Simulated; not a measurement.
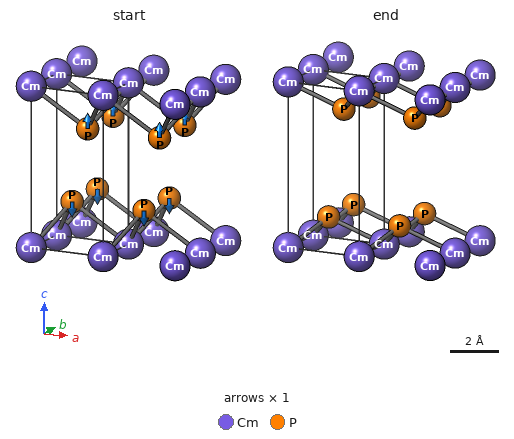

The structure of a crystal of CmP₂ (built on the CdI2 type) (coarse preliminary run) before (left) and after (right) a relaxation, at one scale. The blue arrows give the displacements (the part carried along by the change of the cell is left out), at their true length.

Style: ball-and-stick. Shown: the cell of the calculation, repeated 2 × 2 × 1 with one cell outlined, slightly off an axis.

Method: DFT PBEsol, scalar-relativistic, plane waves, PAW. Set-up: plane-wave cutoff 420 eV; k-point mesh 6 × 6 × 4; occupations gaussian; smearing width 0.05 eV; collinear spin; cell relaxed at fixed volume; force threshold 0.04 eV/Å; at most 40 steps.

### Summarise the run.

The largest moves relative to the cell, 0.70 Å, are those of P atoms. Cm stays in place. The drawn cell changes at constant volume: a = b 4.273 → 4.217 Å (−1.3 %), c 6.894 → 7.079 Å (+2.7 %). Some distances before and after: Cm–P 3.017 → 2.665 Å. Bond angles that change, for instance: P–Cm–P 90.2° → 104.6°, Cm–P–Cm 90.2° → 104.6°, P–Cm–P 89.8° → 75.4°. The space group stays P-3m1 (No. 164). Over 5 accepted moves (6 points after the start) the energy falls by 461 meV per atom. The largest force component goes from 1.6 to 0.013 eV/Å. The pressure goes from −9.44 to −0.36 GPa. The SCF was repeated once at an unchanged geometry on a basis and grid sized afresh for the cell, which shifted the energy by less than 0.05 meV per atom at most. The run may lie on a higher electronic state than the lowest, so the end point isn't shown to be the ground-state structure.

A run of the PBEsol fixed-volume relaxation behind this (3 atoms in its input) took 19 s of wall time on 4 threads (processor not recorded). The program was a development build.
